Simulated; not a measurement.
# Bridging oxygens in 61Al₂O₃–39P₂O₅ (mol %) glass

A 61Al₂O₃–39P₂O₅ (mol %) glass at 2.69 g/cm³. 104 atoms were melted at 4000 K with the pair potential of Pedone and co-workers (2006) and cooled to 300 K at 50 K/ps; the structure is a snapshot at 300 K.

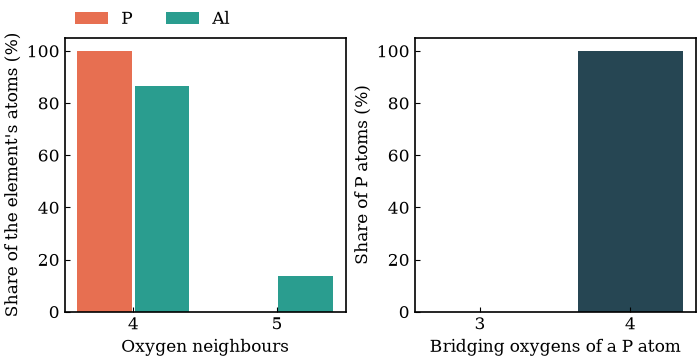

All 14 P atoms have four oxygen neighbours. Of the 22 Al atoms 19 have four oxygen neighbours and 3 have five. An oxygen bridges where it is bound to two or more P or Al atoms: all 68 oxygens do. On average a P atom has 4.00 bridging oxygens. Of the 87 pairs of neighbouring units (each a P or Al atom with its oxygens), 84 share a corner and 3 an edge.

Unless a measurement is named, the values are calculated.

Measured cost: 18 s on 4 threads of Arm Neoverse V2, shared host (SCF, PBE, Al11P7O34, 104 atoms, k-mesh 1×1×1, cutoff 420 eV).
